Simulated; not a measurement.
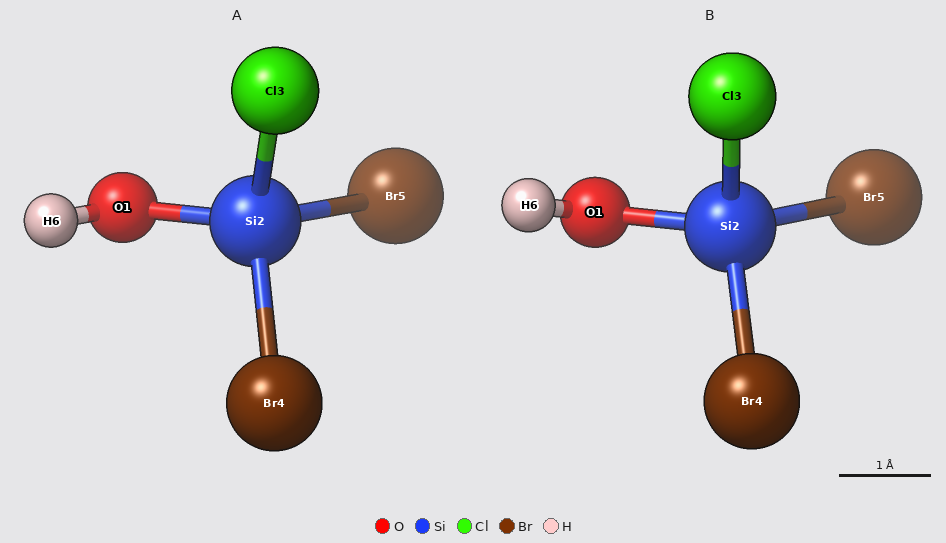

Two geometries of SiHOBr2Cl (coarse preliminary run), drawn at one scale. One is the start of a relaxation, the other its converged end. A ball-and-stick model, seen at a tilt.

Method: RKS PBE-D4/def2-SVP. Settings: force threshold 0.03 eV/Å; at most 200 steps.

> Which geometry has the lower energy?

Structure A is the relaxed one. The start comes from a force field. Over 9 accepted moves (10 points after the start) the energy falls by 5.93 kcal/mol. The largest force component goes from 3.1 to 0.018 eV/Å. The line search rejected the trial step at point 9 of the run, counted from 0. The forces were under the threshold at step 8 (counted from 0), but the run went on from there. Cl3 moves most after the best rigid fit: 0.21 Å. Largest moves by element: Cl 0.21 Å, H 0.19 Å, O 0.10 Å, Si 0.07 Å, Br 0.07 Å. Some distances before and after: Si2–Br4 2.157 → 2.227 Å, Si2–Cl3 2.009 → 2.066 Å, O1–H6 0.920 → 0.976 Å, O1–Si2 1.627 → 1.657 Å. Among the angles between lasting bonds that change: O1–Si2–Cl3 102.8° → 111.2°, O1–Si2–Br5 111.9° → 106.0°, Si2–O1–H6 119.7° → 115.6°.

Timing: the run behind this (6 atoms in its input) took 9 s of wall time on 4 threads (processor not recorded). The program was a development build.
